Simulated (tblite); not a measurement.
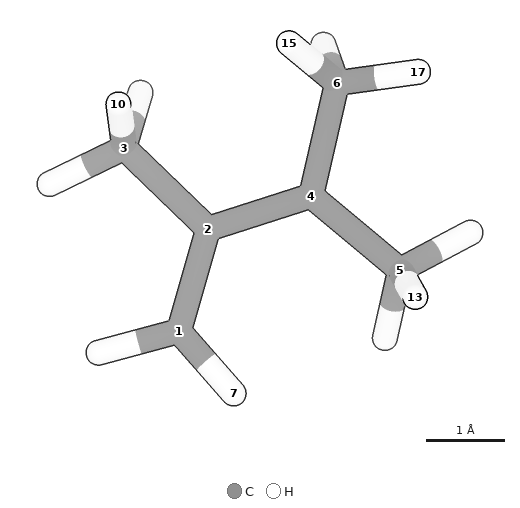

**Figure 1.** The structure (stick view, seen at a tilt; atoms are numbered from 1 in the order of the input).

## C6H11: frequency calculation

- system: C6H11, multiplicity 2, SMILES C=C(C)[C](C)C
- method: GFN2-xTB harmonic vibrations, gas phase (tblite 0.8.0)

It belongs to a series of runs on one base structure; here: H added to sp2 C.

Input
```
{"job": {"kind": "ir", "xc": "GFN2-xTB", "basis": "xTB"}, "charge": 0, "multiplicity": 2}
C     -1.394501    -1.449666     0.032447
C     -0.785373    -0.222415     0.057585
C     -1.662295     1.003754     0.051950
C      0.599261    -0.046608     0.101906
C      1.553460    -1.194027     0.041556
C      1.193677     1.317757     0.221726
H     -0.845317    -2.371491     0.066536
H     -2.465526    -1.533847    -0.006270
H     -2.698760     0.727265    -0.121078
H     -1.603259     1.522490     1.008729
H     -1.353769     1.698796    -0.726836
H      2.519647    -0.867975    -0.339101
H      1.715558    -1.616704     1.037032
H      1.181622    -1.990433    -0.598689
H      0.703623     1.898064     1.003633
H      1.079626     1.878028    -0.710265
H      2.255327     1.259039     0.449067
```

The first line tells a small driver script what to run in tblite; the rest is the geometry in Å.

Run on 1 CPU thread, shared host.

Launch command:
```bash
OMP_NUM_THREADS=1 python <driver script> task.json out
```

Log
```
mode    cm-1     km/mol
  1     -20.8      0.35
  2      83.4      0.54
  3     117.1      0.02
  4     186.8      0.79
  5     283.6      2.04
  6     296.4      1.89
  7     399.2      0.15
  8     452.4      0.52
  9     474.9      0.19
 10     491.5      0.08
 11     552.2      1.02
 12     746.5     27.57
 13     765.7      1.90
 14     931.9      1.08
 15     952.9      3.27
 16     990.5      1.52
 17     996.9      0.41
 18    1023.5      3.83
 19    1034.3      2.99
 20    1038.1     11.10
 21    1176.4     25.41
 22    1266.7     32.65
 23    1369.5      4.59
 24    1396.1      6.91
 25    1399.8      1.90
 26    1411.0      4.68
 27    1441.8      5.74
 28    1475.5      1.46
 29    1477.3      3.02
 30    1483.3      0.60
 31    1486.7      5.04
 32    1495.1      5.20
 33    1502.5      2.39
 34    1511.5      0.58
 35    2943.3      7.33
 36    2944.7     51.77
 37    2996.4     10.19
 38    2999.0     45.96
 39    3020.9     16.53
 40    3021.7     35.14
 41    3030.4     20.65
 42    3040.1     32.68
 43    3049.0     31.84
 44    3124.6     20.22
 45    3154.5     46.11
```

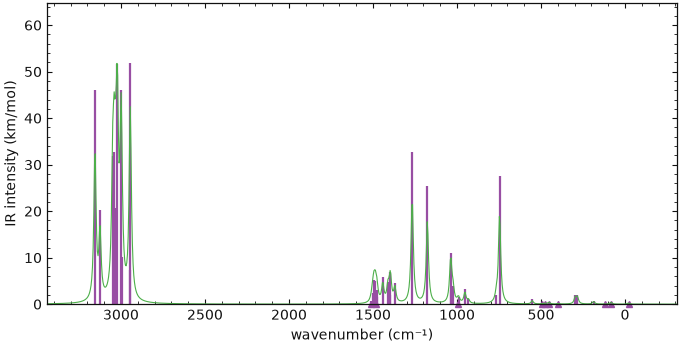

**Figure 2.** Harmonic infrared spectrum, unscaled: sticks (degenerate modes added up, dark ones marked on the axis) with a Lorentzian envelope of 16 cm⁻¹ full width, scaled to the tallest stick; imaginary modes are drawn at negative wavenumbers. 45 modes from 21i to 3154 cm⁻¹, 1 imaginary beyond 8i (21i cm⁻¹): not a clean minimum; so soft a mode can be a shallow saddle, an incomplete relaxation or noise of the force constants. The strongest line is at 2945 cm⁻¹ (52 km/mol).

Summary

| quantity | value |
| --- | --- |
| outcome | converged |
| total energy | −500.1338 eV |
| zero-point energy | 92.9730 kcal/mol |
| peak memory | 0.17 GiB |

Timing: the GFN2-xTB harmonic vibrations run behind this (17 atoms in its input) took 0.41 s (wall time) on one thread of Arm Neoverse V1. The machine was shared with other jobs, which can slow a run.
